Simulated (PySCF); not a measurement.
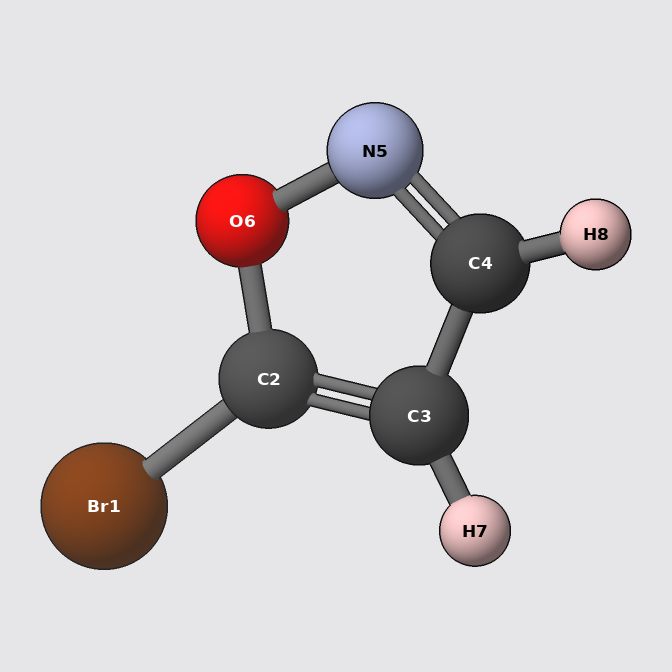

Computed geometry: GFN2-xTB optimisation. No frequency run is at hand to confirm it as a minimum. Properties computed with B3LYP/pcJ-1 (pcSseg-1 on Br) indirect spin-spin coupling, non-relativistic, gas phase (PySCF 2.14.0). Isotopes: 13C, 1H, 15N, 17O.

Give the spin–spin coupling constants of these pairs, with the number of bonds between them: C2/N5, C3/N5, C3/O6, N5/H8.

| pair | bonds apart | J (Hz) |
| --- | --- | --- |
| C2, N5 | 2 | 3.5 |
| C3, N5 | 2 | 1.0 |
| C3, O6 | 2 | −4.6 |
| N5, H8 | 2 | −16.6 |

The geometry is semi-empirical. Around Br such bond lengths and angles can be off by a tenth of an ångström or more and by several degrees, and values that hang on the shape move with them.

Run time: the PySCF run behind this (8 atoms in its input) took 40 s on one thread (processor not recorded).
